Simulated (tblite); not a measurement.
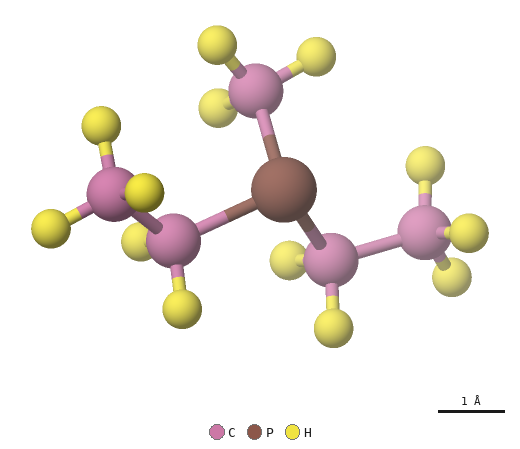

C5H13P, before the relaxation. A ball-and-stick model, seen at a tilt.

Theory: tblite 0.8.0, GFN2-xTB geometry optimisation, gas phase.

```xyz
19

C     2.7796    0.0902    0.2793
C     1.4995   -0.5120   -0.3062
P     0.0094   -0.0777    0.6853
C    -0.2481    1.6698    0.1304
C    -1.2854   -0.9286   -0.3298
C    -2.6937   -0.7108    0.1978
H     2.7410    1.1906    0.2554
H     3.6464   -0.2211   -0.3003
H     2.9370   -0.2241    1.3185
H     1.3813   -0.2031   -1.3345
H     1.6044   -1.6091   -0.2995
H    -0.2482    1.7475   -0.9498
H     0.5392    2.3061    0.5452
H    -1.1973    2.0471    0.5069
H    -1.2345   -0.5783   -1.3751
H    -1.0714   -1.9999   -0.3247
H    -2.9728    0.3500    0.1790
H    -3.4134   -1.2689   -0.4075
H    -2.7826   -1.0584    1.2399
```

Question: Where does the relaxation end?

Answer: P3 moves most after the best rigid fit: 0.064 Å. By element the largest moves are P 0.064 Å, H 0.061 Å, C 0.021 Å. Among the contacts that change: C2–P3 1.842 → 1.867 Å, P3–C5 1.852 → 1.867 Å, C2–H10 1.080 → 1.094 Å, C1–H7 1.101 → 1.088 Å. Among the angles between lasting bonds that change: C2–P3–C5 99.3° → 96.5°. After 37 geometry steps the energy has fallen by 4.37 kJ/mol.

The structure at the end:

```xyz
19

C     2.7713    0.0897    0.2626
C     1.4864   -0.5115   -0.2900
P    -0.0010   -0.0661    0.7469
C    -0.2483    1.6687    0.1426
C    -1.2689   -0.9169   -0.3276
C    -2.6872   -0.7127    0.1869
H     2.7359    1.1764    0.2347
H     3.6286   -0.2381   -0.3229
H     2.9205   -0.2186    1.2951
H     1.3257   -0.1896   -1.3234
H     1.5619   -1.6025   -0.2825
H    -0.2391    1.7155   -0.9461
H     0.5422    2.3010    0.5416
H    -1.1987    2.0439    0.5168
H    -1.1796   -0.5586   -1.3578
H    -1.0274   -1.9835   -0.3171
H    -2.9657    0.3383    0.1532
H    -3.3975   -1.2726   -0.4193
H    -2.7691   -1.0535    1.2168
```

After the run, drawn alike:

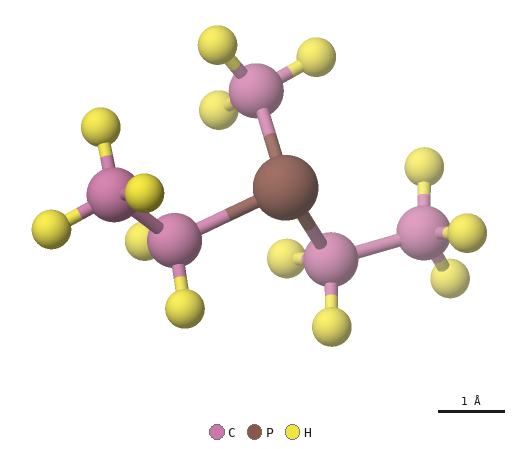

Run time: the GFN2-xTB geometry optimisation behind this (19 atoms in its input) took 0.17 s of wall time on one thread of Arm Neoverse V2, with a peak memory of 0.18 GiB. The host was shared, so the time is rough.
